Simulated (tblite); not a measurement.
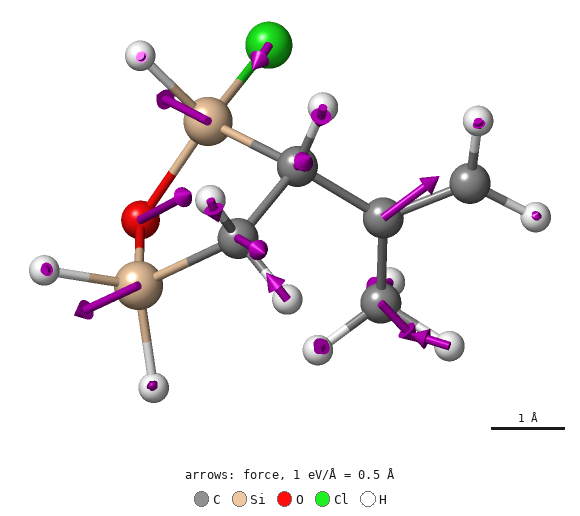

Starting geometry of C5H11ClOSi2 with the computed forces as purple arrows. A ball-and-stick model, seen face on.

Level of theory: GFN2-xTB geometry optimisation, gas phase (tblite 0.8.0). 

### Is this structure relaxed? If not, where do the atoms go?

It isn't relaxed: the largest force vector, on the O atom, is 2.94 eV/Å. The final displacements have little in common with the starting forces (cosine between the two patterns 0.25). An H atom moves most after the best rigid fit: 0.95 Å. Largest moves by element: H 0.95 Å, Cl 0.65 Å, O 0.47 Å, Si 0.17 Å, C 0.16 Å. Among the contacts that change: O–Si 1.732 → 1.648 Å, O–Si 1.711 → 1.628 Å, C–Si 1.846 → 1.924 Å, Cl–Si 2.073 → 1.998 Å. Among the angles between lasting bonds that change: Si–O–Si 100.2° → 120.1°, C–Si–O 106.9° → 98.2°, C–C–C 125.8° → 117.4°. Among other motions, torsion angles change about C–C by about 35°, O–Si by about 30°, C–Si by about 25°. After 139 geometry steps the energy has fallen by 95.8 kJ/mol.

Run time: the GFN2-xTB geometry optimisation behind this (20 atoms in its input) took 2.8 s on one thread of Arm Neoverse N1, with a peak memory of 0.18 GiB. The host was shared with other jobs.
